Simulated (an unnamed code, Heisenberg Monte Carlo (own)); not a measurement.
## From J_ij to an ordering temperature, by hand: Au/1 ML Cr on Au(111), hcp site, 2 substrate layers, relaxed

Given the computed couplings of Au/1 ML Cr on Au(111), hcp site, 2 substrate layers, relaxed, work out by hand what they imply, and check the program's own numbers.

Program: the unnamed code. Level of theory: LDA; plane-wave spin-polarised DFT, collinear, PAW, exchange couplings from one run's states; PAW set soft_1. Results are calculated unless marked as measured.

In doubt: couplings from runs with rigid moments are approximate, which bears on exchange couplings and what follows from them.

### 1. The structure

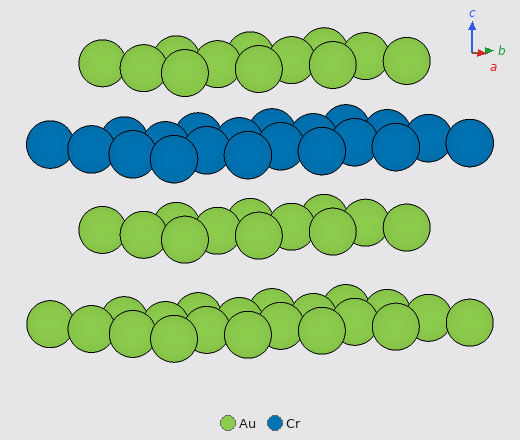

Start, viewed from the side, with the c axis up; gold green, chromium blue. 3×2×1 cells are drawn. Some periodic images of atoms are drawn too.

The cell holds 8 atoms: 6 Au and 2 Cr. Its edges and angles: a = 2.878 Å, b = 5.756 Å, c = 20.654 Å, α = 90.0°, β = 90.0°, γ = 120.0°. Relaxed from a cell built as: pseudomorphic film on a typed substrate lattice, hard-sphere layer spacings, unrelaxed, 14 A of vacuum. Vacuum lies along c.

### 2. The couplings

input.yaml reads:

```yaml
crystal:
  lattice:
    - [2.87792491, -2.9e-07, 0.0]
    - [-2.8779244, 4.98471244, 0.0]
    - [0.0, 0.0, 20.654204]
  atoms:
    - { symbol: Au, position: [0.0, 0.0, 0.34149349] }
    - { symbol: Au, position: [0.0, 0.5, 0.34149349] }
    - { symbol: Au, position: [0.66666667, 0.166666665, 0.45639924] }
    - { symbol: Au, position: [0.66666667, 0.666666665, 0.45639924] }
    - { symbol: Cr, position: [0.0, 0.0, 0.55615042], spin: 2.9 }
    - { symbol: Cr, position: [0.0, 0.5, 0.55615042], spin: -2.9 }
    - { symbol: Au, position: [0.66666667, 0.166666665, 0.65552485] }
    - { symbol: Au, position: [0.66666667, 0.666666665, 0.65552485] }
magnetization:
  spin_polarized: true
kpoints:
  mp_grid: { grid: [18, 9, 1] }
  band_path:
    path:
      - [0.0, 0.0, 0.0]
      - [-0.5, 0.5, 0.0]
      - [-0.5000000004, 4.0e-10, 0.0]
      - [-4.0e-10, -0.4999999996, 0.0]
      - [0.0, 0.0, 0.0]
    npoints: 11
hamiltonian:
  xc: lda
  pseudopotentials: { kind: paw, paw: { folder: soft_1 }, xc_functional: pbe }
scf:
  occupations: { method: fermi_dirac, width: 0.15 }
  lower_state_search: "off"
output:
  write_bands: true
  eigenstates:
    nscf_kmesh: { grid: [28, 14, 1] }
    top_band: c142
    exchange_couplings: { magnetic: [{ species: Cr }], moments: rigid }
checkpoint:
  read: ground.run
```

Launch:

```bash
$ dft run input.yaml --threads 4 --pin off --max-ram 8192MiB --backend cpu --events-out ev --progress --plain --runs-dir out
```

Numbers of over 12 decimals in the logs are rounded to 6 here.

What it wrote:

```text
[...]
k-point 0 ↑: bands = [... 67 lower, 4.3948, 4.6265, 5.0198, 5.3743, 5.4261, 5.8753, 6.0151, 6.0358, ... 16 higher]
  k-point 1 ↑: bands = [... 67 lower, 4.1595, 4.4231, 5.0350, 5.1134, 5.2820, 5.4358, 5.9017, 6.1181, ... 16 higher]
  k-point 2 ↑: bands = [... 67 lower, 3.7272, 4.2080, 4.5249, 5.0754, 5.2890, 5.4572, 5.6672, 6.1330, ... 16 higher]
  k-point 49 ↓: bands = [... 67 lower, 4.9618, 5.1117, 5.6838, 5.9607, 6.2114, 6.6192, 6.8857, 6.9888, ... 16 higher]
[key lines of the parts left out:]
SCF converged after 3 iterations
Magnetization: -0.0000 μB (71.0000 up, 71.0000 down)
Free energy (F): -83840.860185 eV
Fermi energy:    5.583188 eV
```

Run time: 10 min. Hardware: 4 threads of AMD EPYC 9R14 (Zen 4), shared host; peak memory 6.3 GiB.

This run about the antiferromagnetic state, at rigid moments, gave the couplings below. The convention is E = −Σ J_ij e_i·e_j over ordered pairs of unit vectors, so every pair counts twice and J > 0 favours parallel moments. The Cr atoms that carry the moments see the same couplings, so one of them stands for all; s is +1 for neighbours whose moment is parallel in this state and −1 for opposed ones.

```tsv
distance (Å)	neighbours z	s	J (meV)
2.88	4	-1	-33.1
2.88	2	+1	-31.7
4.98	2	+1	-1.32
4.98	4	-1	-0.852
5.76	4	+1	4.32
5.76	2	+1	4.76
```

Shells beyond 5.76 Å are left out: from this cut on the running sum stays, over the next shells, within 2.5 % of the sum out to 8.6 Å, so closeness to the program's value is partly built in; the exercise shows the formula.

### 3. Mean-field temperature

Replace the neighbours of one spin by their thermal mean, ⟨e_j⟩ = s_j m ẑ. Since each pair enters the energy twice, the spin feels E = −h e_z with h = 2 J₀ m and J₀ = Σ z s J. A classical unit vector in this field has m = L(h/k_BT), and the Langevin function starts as L(x) ≈ x/3. A solution with m ≠ 0 first appears where 2 J₀/(3 k_BT) = 1.

| distance (Å) | z × s × J | term (meV) | running J₀ (meV) | 2 J₀/3k_B (K) |
| --- | --- | --- | --- | --- |
| 2.88 | 4 × (-1) × (-33.1) | 132 | 132 | 1024 |
| 2.88 | 2 × (+1) × (-31.7) | -63.4 | 69 | 534 |
| 4.98 | 2 × (+1) × (-1.32) | -2.64 | 66.4 | 513 |
| 4.98 | 4 × (-1) × (-0.852) | 3.41 | 69.8 | 540 |
| 5.76 | 4 × (+1) × (4.32) | 17.3 | 87.0 | 673 |
| 5.76 | 2 × (+1) × (4.76) | 9.52 | 96.6 | 747 |

With k_B = 0.08617 meV/K: T = 2 × 96.57 / (3 × 0.08617) = 747 K. The program, summing all shells, gives 747 K.

### 4. A check against total energies

The energy of a collinear order is −Σ z s J a spin, with the signs s of that order. Summed by program over every pair out to 8.6 Å, against the free energies of self-consistent runs at a smearing of 0.15 eV (meV a magnetic atom, above «antiferro q=(0,1/2,0) +−»; q in fractions of the reciprocal vectors of the smallest cell):

| typed order | from the couplings | self-consistent | largest moment (μB) |
| --- | --- | --- | --- |
| ferro + | 274 | 287 | 1.83 |

### 5. What came out

```
J₀ from the table                     : 96.6 meV
mean-field temperature by hand        : 747 K
mean-field temperature of the program : 747 K
```

The table gives J₀ = 96.6 meV and a mean-field temperature of 747 K, 0.039 % from the program's value. Summed by distance, the neighbours at 2.88 Å support the order most, with 69 meV. The negative terms, 2 of 6, work against the order and lower J₀ by 66.0 meV together. The couplings miss the energies of the other orders by up to 5 %; leaving out the last 1 Å of pairs moves the sums by up to 1.24 meV.

**Limits.** Isotropic couplings in fewer than three dimensions give no order above 0 K, so the mean-field number is a scale of the couplings and no transition. Couplings at another state differ pair by pair by 29 % of their summed size (both at rigid moments), so a Heisenberg model is only rough here. In sibling runs with other settings (the functional; 1 of 1 at rigid moments) this order has 1010 K in mean field. This exercise is set only for crystals whose listed pairs give the program's mean-field value within 4 %, so that agreement is no test of the method. Temperatures are for classical spins of fixed length. Couplings at rigid moments can miss size and sign. The program's own search for lower states was off in the run that this rests on.

[Logs and program files are shortened in this print: banners, set-up blocks, solver, clock and traceback lines can be left out without a mark of their own.]

[Logs are printed without paths, hosts, clocks, repeated set-up lines and the standing remarks that a program may print on its own settings, such as how far it seeks lower states.]

[Hosts, paths, dates, database ids (printed as entryN), source tags and the programs' standing remarks are cut or masked in the printed files.]

[Where a cell is said to come from a database of computed structures, the database is the Materials Project.]
